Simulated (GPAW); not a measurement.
**Property calculation, with input and output: SiH4O2**

The run: property calculation of SiH4O2, SMILES O[SiH2]O. Method and program: HCTH407/dzp, RKS, scalar-relativistic datasets + spin-orbit (GPAW 26.7.0).

The geometry comes from this level: GFN2-xTB.

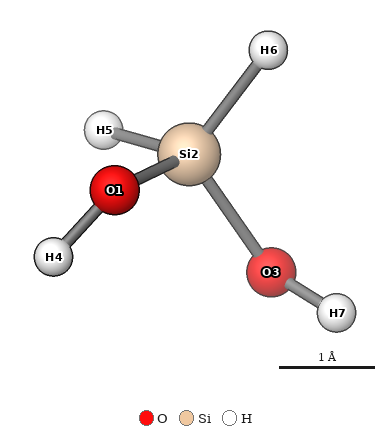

Figure 1. The input geometry (ball-and-stick view, seen at a tilt; atoms are numbered from 1 in the order of the input).

### Summary

```tsv
quantity	value
outcome	converged
energy relative to the program's reference atoms	−32.4752 eV
basis functions	59
largest force	1.351 eV/Å
HOMO	−7.25 eV
LUMO	0.49 eV
dipole moment	1.21 D
hardware	1 thread of Arm Neoverse V2, 24 GiB of memory available, shared host
wall time	10 s
peak memory	0.63 GiB
```

### Notes

The record of the run, not the program, notes: datasets made with stock radii, not tested.

### Input file (gs.py)
```python
import numpy as np
from ase.io import read
from ase.units import Debye
from gpaw import GPAW, setup_paths
from gpaw.atom.configurations import parameters
from gpaw.atom.generator import Generator
from gpaw.spinorbit import soc_eigenstates

molecule = read('gs.sdf')
molecule.center(vacuum=5.0)

for symbol in ['H', 'O', 'Si']:
    Generator(symbol, xcname='HCTH407', scalarrel=True, nofiles=True, txt=None).run(**parameters[symbol])
setup_paths.insert(0, '.')

calc = GPAW(mode='lcao',
            maxiter=120,
            basis='dzp',
            symmetry='off',
            h=0.2,
            xc='HCTH407',
            poissonsolver={'name': 'fast'},
            txt='-')
molecule.calc = calc

energy = molecule.get_potential_energy()
print(f'Energy: {energy:.5f} eV')
forces = molecule.get_forces()
print('Forces (eV/Ang)')
for symbol, f in zip(molecule.symbols, forces):
    print(f'{symbol:2} {f[0]:9.4f} {f[1]:9.4f} {f[2]:9.4f}')
dipole = molecule.get_dipole_moment() / Debye
print(f'Dipole                  {np.linalg.norm(dipole):.3f} D')
homo, lumo = calc.get_homo_lumo()
print(f'HOMO = {homo:.3f} eV')
print(f'LUMO                    {lumo:.3f} eV')
print(f'Gap                     {lumo - homo:.3f} eV')

soc = soc_eigenstates(calc)
soc_levels = soc.eigenvalues()[0]
print('Levels with spin-orbit coupling (eV):')
print(soc_levels.round(3))
```

### File gs.sdf
```

     RDKit          3D

  7  6  0  0  0  0  0  0  0  0999 V2000
   -1.3924   -0.0809    0.2665 O   0  0  0  0  0  0  0  0  0  0  0  0
    0.1235    0.4615    0.0233 Si  0  0  0  0  0  4  0  0  0  0  0  0
    1.1819   -0.7325   -0.3034 O   0  0  0  0  0  0  0  0  0  0  0  0
   -1.8688   -0.5650   -0.4032 H   0  0  0  0  0  0  0  0  0  0  0  0
    0.2503    1.2624   -1.1826 H   0  0  0  0  0  0  0  0  0  0  0  0
    0.3789    1.1100    1.2983 H   0  0  0  0  0  0  0  0  0  0  0  0
    1.3267   -1.4555    0.3010 H   0  0  0  0  0  0  0  0  0  0  0  0
  2  1  1  0
  3  2  1  0
  4  1  1  0
  5  2  1  0
  6  2  1  0
  7  3  1  0
M  END
$$$$
```

Launched with:
```bash
python gs.py
```

### Log
```
__  _  _
 | _ |_)|_||  |
 |__||  | ||/\| - 26.7.0

units:  Angstrom and eV
cores:  1
OpenMP: False

Versions:
  Python: 3.12.14
  ASE:    3.29.0
  Numpy:  2.5.5
  Scipy:  1.18.1
  Libxc:  7.0.0

        _gpaw.cpython-312-aarch64-linux-gnu.so

Input parameters:
  mode=LCAO(),
  basis={'default': 'dzp'},
  h=0.2,
  maxiter=120,
  poissonsolver=PoissonSolver(name='fast'),
  symmetry=Symmetry(point_group=False, time_reversal=False),
  xc=XC(name='HCTH407')
         .-------------------------------.
        /|                               |
       / |                               |
      /  |                               |
     /   |                               |
    /    |                               |
   /     |                               |
  /      |                               |
 *       |                               |
 |       |             H                 |
 |       |                               |
 |       |        O   Si                 |
 |       |       H     HH                |
 |       |                               |
 |       |                               |
 |       .-------------------------------.
 |      /                               /
 |     /                               /
 |    /                               /
 |   /                               /
 |  /                               /
 | /                               /
 |/                               /
 *-------------------------------*

Atoms  # Å, Bohr magnetons
|   | symbol |        x |        y |        z |    initial magnetic moments |
|---|--------|----------|----------|----------|-----------------------------|
| 0 |      O | 5.476400 | 6.374600 | 6.449100 | ( 0.0000,  0.0000,  0.0000) |
| 1 |     Si | 6.992300 | 6.917000 | 6.205900 | ( 0.0000,  0.0000,  0.0000) |
| 2 |      O | 8.050700 | 5.723000 | 5.879200 | ( 0.0000,  0.0000,  0.0000) |
| 3 |      H | 5.000000 | 5.890500 | 5.779400 | ( 0.0000,  0.0000,  0.0000) |
| 4 |      H | 7.119100 | 7.717900 | 5.000000 | ( 0.0000,  0.0000,  0.0000) |
| 5 |      H | 7.247700 | 7.565500 | 7.480900 | ( 0.0000,  0.0000,  0.0000) |
| 6 |      H | 8.195500 | 5.000000 | 6.483600 | ( 0.0000,  0.0000,  0.0000) |

Unit cell  # Å
| periodic |         x |         y |         z |   lengths |    angles |
|----------|-----------|-----------|-----------|-----------|-----------|
|       no | 13.195500 |  0.000000 |  0.000000 | 13.195500 | 90.000000 |
|       no |  0.000000 | 12.717900 |  0.000000 | 12.717900 | 90.000000 |
|       no |  0.000000 |  0.000000 | 12.480900 | 12.480900 | 90.000000 |

Number of symmetries: 1
Symmetry operations  # r_c * U_cc + t_c -> r_c
|   | kind |            matrix            |
|---|------|------------------------------|
| 0 |  E   |  1, 0, 0,  0, 1, 0,  0, 0, 1 |

BZ-sampling:
  Number of BZ points: 1
  Number of IBZ points: 1

  Monkhorst-Pack size: [1, 1, 1]
  Monkhorst-Pack shift: [0, 0, 0]

K-points  # in reciprocal-cell coordinates
|   |                                coordinates |     weight |
|---|--------------------------------------------|------------|
| 0 | (  0.00000000,   0.00000000,   0.00000000) | 1.00000000 |

basis functions: 59
Spin-components: 1 (collinear spins)
Bands:           16
Projectors:      27
Spin-degeneracy: 2
Datatype:        <class 'float'>

  Storage: CPU
  Wave functions: 7_552 bytes (7_552 per core)

Parallelization:
  kpt:    1
  domain: 1
  band:   1

Density:
  Valence electrons: 20.0
  Components: 1
  Grid points: [64 64 64]
  Charge: 0.0  # |e|

Potential:
  Grid points: [64 64 64]

species:
  O:
    name:    Oxygen
    Z:       8.0
    valence: 6
    core:    2
    charge:  0.0  # [|e|]
    file:    O.HCTH407
    compensation charges:
      type: gauss
      rc: 0.21  # [Å]
      lmax: 2
    cutoffs:
      filter: 1.17  # [Å]
      core: 0.83  # [Å]
    projectors
    | kind |    occ | energy [eV] | rcut [Å] |
    |------|--------|-------------|----------|
    |   2s |  2.000 |     -24.402 |    0.688 |
    |   2p |  4.000 |      -9.296 |    0.598 |
    |    s |        |       2.810 |    0.688 |
    |    p |        |      17.916 |    0.598 |
    |    d |        |       0.000 |    0.619 |

    LCAO basis set for O:
      Name: dzp
      File: O.dzp.basis.gz
      Number of radial functions: 5
      Number of spherical harmonics: 13
        l=0, rc=4.3438 Bohr: 2s-sz confined orbital
        l=1, rc=5.3906 Bohr: 2p-sz confined orbital
        l=0, rc=2.2969 Bohr: 2s-dz split-valence wave
        l=1, rc=2.8906 Bohr: 2p-dz split-valence wave
        l=2, rc=5.3906 Bohr: d-type Gaussian polarization
      Number of RI-basis functions 0

  Si:
    name:    Silicon
    Z:       14.0
    valence: 4
    core:    10
    charge:  0.0  # [|e|]
    file:    Si.HCTH407
    compensation charges:
      type: gauss
      rc: 0.33  # [Å]
      lmax: 2
    cutoffs:
      filter: 1.86  # [Å]
      core: 2.06  # [Å]
    projectors
    | kind |    occ | energy [eV] | rcut [Å] |
    |------|--------|-------------|----------|
    |   3s |  2.000 |     -10.944 |    1.058 |
    |   3p |  2.000 |      -4.222 |    1.058 |
    |    s |        |      16.267 |    1.058 |
    |    p |        |      22.989 |    1.058 |
    |    d |        |       0.000 |    1.058 |

    LCAO basis set for Si:
      Name: dzp
      File: Si.dzp.basis.gz
      Number of radial functions: 5
      Number of spherical harmonics: 13
        l=0, rc=6.8594 Bohr: 3s-sz confined orbital
        l=1, rc=9.0625 Bohr: 3p-sz confined orbital
        l=0, rc=3.8906 Bohr: 3s-dz split-valence wave
        l=1, rc=5.2344 Bohr: 3p-dz split-valence wave
        l=2, rc=9.0625 Bohr: d-type Gaussian polarization
      Number of RI-basis functions 0

  H:
    name:    Hydrogen
    Z:       1.0
    valence: 1
    core:    0
    charge:  0.0  # [|e|]
    file:    H.HCTH407
    compensation charges:
      type: gauss
      rc: 0.15  # [Å]
      lmax: 2
    cutoffs:
      filter: 0.85  # [Å]
      core: 0.53  # [Å]
    projectors
    | kind |    occ | energy [eV] | rcut [Å] |
    |------|--------|-------------|----------|
    |   1s |  1.000 |      -6.756 |    0.476 |
    |    s |        |      20.455 |    0.476 |
    |    p |        |       0.000 |    0.476 |

    LCAO basis set for H:
      Name: dzp
      File: H.dzp.basis.gz
      Number of radial functions: 3
      Number of spherical harmonics: 5
        l=0, rc=6.4219 Bohr: 1s-sz confined orbital
        l=0, rc=3.6094 Bohr: 1s-dz split-valence wave
        l=1, rc=6.4219 Bohr: p-type Gaussian polarization
      Number of RI-basis functions 0

Reference energy: -12026.558875  # eV

eigensolver:
  <gpaw.new.lcao.eigensolver.LCAOEigensolver object at 0xfbd1776d23f0>
density mixing:
  MSR1-Mixer
  Pratt-step length: 0.05
  Maximum mixing coefficient: 0.75
  Old densities: 10
  SVD Regularization: 0.005
  Good broyden scale: 1.0
  Trust region scale: 1.0
  Backstep threshold: 4.0
  History deletion threshold: 6.0
  Fourier metric: weight=20.0, sigma=0.015

occupation numbers:
  # Zero width

FastPoissonSolver using
    Stencil: 6*3+1=19 point O(h^6) finite-difference Laplacian
    FFT axes: []
    FST axes: [np.int64(0), np.int64(1), np.int64(2)]

xc functional:
  name: HCTH407 with 2 nearest neighbor stencil
interpolation: tri-quintic # 5. degree polynomial

         .-------------------------------.
        /|                               |
       / |                               |
      /  |                               |
     /   |                               |
    /    |                               |
   /     |                               |
  /      |                               |
 *       |                               |
 |       |             H                 |
 |       |                               |
 |       |        O   Si                 |
 |       |       H     HH                |
 |       |                               |
 |       |                               |
 |       .-------------------------------.
 |      /                               /
 |     /                               /
 |    /                               /
 |   /                               /
 |  /                               /
 | /                               /
 |/                               /
 *-------------------------------*

Atoms  # Å, Bohr magnetons
|   | symbol |        x |        y |        z |    initial magnetic moments |
|---|--------|----------|----------|----------|-----------------------------|
| 0 |      O | 5.476400 | 6.374600 | 6.449100 | ( 0.0000,  0.0000,  0.0000) |
| 1 |     Si | 6.992300 | 6.917000 | 6.205900 | ( 0.0000,  0.0000,  0.0000) |
| 2 |      O | 8.050700 | 5.723000 | 5.879200 | ( 0.0000,  0.0000,  0.0000) |
| 3 |      H | 5.000000 | 5.890500 | 5.779400 | ( 0.0000,  0.0000,  0.0000) |
| 4 |      H | 7.119100 | 7.717900 | 5.000000 | ( 0.0000,  0.0000,  0.0000) |
| 5 |      H | 7.247700 | 7.565500 | 7.480900 | ( 0.0000,  0.0000,  0.0000) |
| 6 |      H | 8.195500 | 5.000000 | 6.483600 | ( 0.0000,  0.0000,  0.0000) |

Unit cell  # Å
| periodic |         x |         y |         z |   lengths |    angles |
|----------|-----------|-----------|-----------|-----------|-----------|
|       no | 13.195500 |  0.000000 |  0.000000 | 13.195500 | 90.000000 |
|       no |  0.000000 | 12.717900 |  0.000000 | 12.717900 | 90.000000 |
|       no |  0.000000 |  0.000000 | 12.480900 | 12.480900 | 90.000000 |

Number of symmetries: 1
Symmetry operations  # r_c * U_cc + t_c -> r_c
|   | kind |            matrix            |
|---|------|------------------------------|
| 0 |  E   |  1, 0, 0,  0, 1, 0,  0, 0, 1 |

BZ-sampling:
  Number of BZ points: 1
  Number of IBZ points: 1

  Monkhorst-Pack size: [1, 1, 1]
  Monkhorst-Pack shift: [0, 0, 0]

K-points  # in reciprocal-cell coordinates
|   |                                coordinates |     weight |
|---|--------------------------------------------|------------|
| 0 | (  0.00000000,   0.00000000,   0.00000000) | 1.00000000 |

basis functions: 59
Spin-components: 1 (collinear spins)
Bands:           16
Projectors:      27
Spin-degeneracy: 2
Datatype:        <class 'float'>

  Storage: CPU
  Wave functions: 7_552 bytes (7_552 per core)

Parallelization:
  kpt:    1
  domain: 1
  band:   1

Density:
  Valence electrons: 20.0
  Components: 1
  Grid points: [64 64 64]
  Charge: 0.0  # |e|

Potential:
  Grid points: [64 64 64]

species:
  O:
    name:    Oxygen
    Z:       8.0
    valence: 6
    core:    2
    charge:  0.0  # [|e|]
    file:    O.HCTH407
    compensation charges:
      type: gauss
      rc: 0.21  # [Å]
      lmax: 2
    cutoffs:
      filter: 1.17  # [Å]
      core: 0.83  # [Å]
    projectors
    | kind |    occ | energy [eV] | rcut [Å] |
    |------|--------|-------------|----------|
    |   2s |  2.000 |     -24.402 |    0.688 |
    |   2p |  4.000 |      -9.296 |    0.598 |
    |    s |        |       2.810 |    0.688 |
    |    p |        |      17.916 |    0.598 |
    |    d |        |       0.000 |    0.619 |

    LCAO basis set for O:
      Name: dzp
      File: O.dzp.basis.gz
      Number of radial functions: 5
      Number of spherical harmonics: 13
        l=0, rc=4.3438 Bohr: 2s-sz confined orbital
        l=1, rc=5.3906 Bohr: 2p-sz confined orbital
        l=0, rc=2.2969 Bohr: 2s-dz split-valence wave
        l=1, rc=2.8906 Bohr: 2p-dz split-valence wave
        l=2, rc=5.3906 Bohr: d-type Gaussian polarization
      Number of RI-basis functions 0

  Si:
    name:    Silicon
    Z:       14.0
    valence: 4
    core:    10
    charge:  0.0  # [|e|]
    file:    Si.HCTH407
    compensation charges:
      type: gauss
      rc: 0.33  # [Å]
      lmax: 2
    cutoffs:
      filter: 1.86  # [Å]
      core: 2.06  # [Å]
    projectors
    | kind |    occ | energy [eV] | rcut [Å] |
    |------|--------|-------------|----------|
    |   3s |  2.000 |     -10.944 |    1.058 |
    |   3p |  2.000 |      -4.222 |    1.058 |
    |    s |        |      16.267 |    1.058 |
    |    p |        |      22.989 |    1.058 |
    |    d |        |       0.000 |    1.058 |

    LCAO basis set for Si:
      Name: dzp
      File: Si.dzp.basis.gz
      Number of radial functions: 5
      Number of spherical harmonics: 13
        l=0, rc=6.8594 Bohr: 3s-sz confined orbital
        l=1, rc=9.0625 Bohr: 3p-sz confined orbital
        l=0, rc=3.8906 Bohr: 3s-dz split-valence wave
        l=1, rc=5.2344 Bohr: 3p-dz split-valence wave
        l=2, rc=9.0625 Bohr: d-type Gaussian polarization
      Number of RI-basis functions 0

  H:
    name:    Hydrogen
    Z:       1.0
    valence: 1
    core:    0
    charge:  0.0  # [|e|]
    file:    H.HCTH407
    compensation charges:
      type: gauss
      rc: 0.15  # [Å]
      lmax: 2
    cutoffs:
      filter: 0.85  # [Å]
      core: 0.53  # [Å]
    projectors
    | kind |    occ | energy [eV] | rcut [Å] |
    |------|--------|-------------|----------|
    |   1s |  1.000 |      -6.756 |    0.476 |
    |    s |        |      20.455 |    0.476 |
    |    p |        |       0.000 |    0.476 |

    LCAO basis set for H:
      Name: dzp
      File: H.dzp.basis.gz
      Number of radial functions: 3
      Number of spherical harmonics: 5
        l=0, rc=6.4219 Bohr: 1s-sz confined orbital
        l=0, rc=3.6094 Bohr: 1s-dz split-valence wave
        l=1, rc=6.4219 Bohr: p-type Gaussian polarization
      Number of RI-basis functions 0

Reference energy: -12026.558875  # eV

eigensolver:
  <gpaw.new.lcao.eigensolver.LCAOEigensolver object at 0xfbd17756fd40>
density mixing:
  MSR1-Mixer
  Pratt-step length: 0.05
  Maximum mixing coefficient: 0.75
  Old densities: 10
  SVD Regularization: 0.005
  Good broyden scale: 1.0
  Trust region scale: 1.0
  Backstep threshold: 4.0
  History deletion threshold: 6.0
  Fourier metric: weight=20.0, sigma=0.015

occupation numbers:
  # Zero width

FastPoissonSolver using
    Stencil: 6*3+1=19 point O(h^6) finite-difference Laplacian
    FFT axes: []
    FST axes: [np.int64(0), np.int64(1), np.int64(2)]

xc functional:
  name: HCTH407 with 2 nearest neighbor stencil
interpolation: tri-quintic # 5. degree polynomial

Initialization done in: 3.692 s

convergence criteria:
- Maximum [total energy] change in last 3 cyles: 0.0005 eV / valence electron
- Maximum integral of absolute [dens]ity change: 0.0001 electrons / valence electron
- Maximum integral of absolute [eigenst]ate change: 4e-08 eV^2 / valence electron
maximum number of iterations: 120

SCF iterations
|iter     |     time |      energy | eigst |  dens |
|---------|----------|-------------|-------|-------|
|iter:   1| 00:00:04 |  -35.375450 |      c|       |
|iter:   2| 00:00:04 |  -34.662467 |      c| -0.67 |
|iter:   3| 00:00:05 |  -32.468190 |      c| -0.71 |
|iter:   4| 00:00:06 |  -32.473892 |      c| -1.27 |
|iter:   5| 00:00:06 |  -32.474991c|      c| -1.64 |
|iter:   6| 00:00:07 |  -32.475218c|      c| -2.41 |
|iter:   7| 00:00:08 |  -32.475228c|      c| -3.14 |
|iter:   8| 00:00:08 |  -32.475228c|      c| -3.81 |
|iter:   9| 00:00:09 |  -32.475228c|      c| -4.30c|

Converged in 9 steps
SCF loop duration: 5.448 s (0.605 s/step)
Energy contributions relative to reference atoms: (reference = -12026.558875)

Energy contributions:
  Kinetic:          38.710659
  Coulomb:         -37.348983
  Zero:              0.650865
  External:          0.000000
  Xc:              -34.487770
  Entropy:           0.000000
  Spinorbit:         0.000000
  ----------------------------
  Free energy:     -32.475228
  Extrapolated:    -32.475228

dipole moment: (-0.069400, -0.242619, -0.014194)  # |e|*Ang

Fermi level: -3.383
Eigenvalues  # (at kpt = [0.000, 0.000, 0.000])
| band index |      eig [eV] | occ [0-2] |
|------------|---------------|-----------|
|          0 |       -25.505 |     2.000 |
|        ... |               |           |
|          2 |       -14.572 |     2.000 |
|          3 |       -13.184 |     2.000 |
|          4 |       -10.268 |     2.000 |
|          5 |        -9.556 |     2.000 |
|          6 |        -9.202 |     2.000 |
|          7 |        -7.734 |     2.000 |
|          8 |        -7.565 |     2.000 |
|          9 |        -7.254 |     2.000 |
|         10 |         0.489 |     0.000 |
|         11 |         0.675 |     0.000 |
|         12 |         1.960 |     0.000 |
|         13 |         2.553 |     0.000 |
|         14 |         3.079 |     0.000 |
|         15 |         3.619 |     0.000 |

Gap: 7.743 eV
Transition (v -> c):
  (s=0, k=0, n=9, [0.00, 0.00, 0.00]) -> (s=0, k=0, n=10, [0.00, 0.00, 0.00])
No difference between direct/indirect transitions
vacuum-level: 0.000  # V
Energy: -32.47523 eV

Forces  # eV/Ang
|        x |        y |        z |
|----------|----------|----------|
| -0.96180 |  0.11975 |  0.94157 |  # O    0
| -0.06538 | -0.16422 | -0.02878 |  # Si   1
|  0.87279 | -0.16932 | -1.01666 |  # O    2
| -0.30081 | -0.38188 | -0.70294 |  # H    3
|  0.07251 |  0.67678 | -0.53056 |  # H    4
|  0.28023 |  0.58824 |  0.60916 |  # H    5
|  0.05991 | -0.56625 |  0.67602 |  # H    6

Force computation time: 0.136  # s
Forces (eV/Ang)
O    -0.9618    0.1198    0.9416
Si   -0.0654   -0.1642   -0.0288
O     0.8728   -0.1693   -1.0167
H    -0.3008   -0.3819   -0.7029
H     0.0725    0.6768   -0.5306
H     0.2802    0.5882    0.6092
H     0.0599   -0.5662    0.6760
Dipole                  1.214 D
HOMO = -7.254 eV
LUMO                    0.489 eV
Gap                     7.743 eV
Levels with spin-orbit coupling (eV):
[-25.505 -25.505 -25.001 -25.001 -14.572 -14.572 -13.184 -13.184 -10.268
 -10.268  -9.556  -9.556  -9.202  -9.202  -7.734  -7.734  -7.565  -7.565
  -7.254  -7.254   0.489   0.489   0.675   0.675   1.96    1.96    2.553
   2.553   3.079   3.079   3.619   3.619]
```

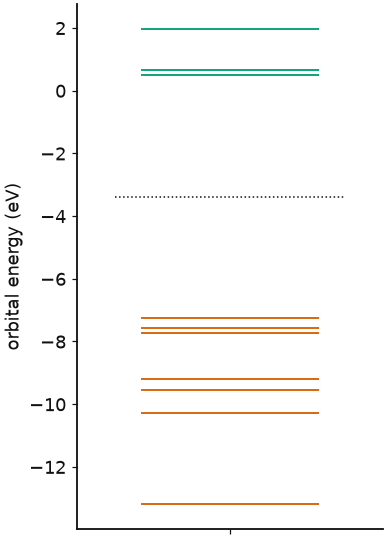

Figure 2. Orbital energies near the frontier; the dotted line parts filled from empty levels, and levels within 0.02 eV of each other stand side by side. Highest filled −7.25 eV, lowest empty 0.49 eV, 7.74 eV apart.
